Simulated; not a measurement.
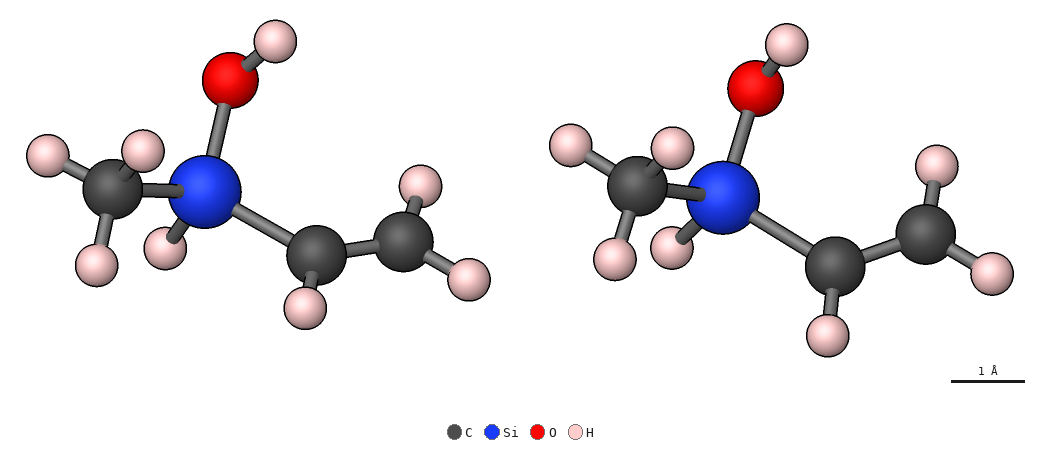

Two geometries of C₃H₈OSi (coarse preliminary run), drawn at one scale. One is the start of a relaxation, the other its converged end. Style: ball-and-stick. Shown from a free direction.

Computed with an electronic-structure code, RKS PBE-D4/def2-SVP. Set-up: force threshold 0.03 eV/Å; at most 200 steps.

> Which geometry has the lower energy?

The right one is the relaxed one. The start comes from a force field. The largest moves after the best rigid fit, 0.45 Å, are those of H atoms. Largest moves by element: H 0.45 Å, O 0.22 Å, C 0.19 Å, Si 0.13 Å. Some distances before and after: C–Si 1.794 → 1.886 Å, C–H 1.031 → 1.109 Å, H–O 1.028 → 0.973 Å, C–Si 1.837 → 1.881 Å. Among the angles between lasting bonds that change: Si–C–H 113.5° → 119.7°, Si–C–H 116.7° → 111.2°, C–Si–H 105.7° → 111.1°. Among other motions, groups turn about C–Si by about 20°. After 11 accepted moves (14 points after the start) the energy has fallen by 0.541 eV. The largest force component goes from 3.9 to 0.007 eV/Å. The line search rejected the trial steps at points 7, 10, 13 of the run, counted from 0. The run took about 110 core-seconds on a shared host.
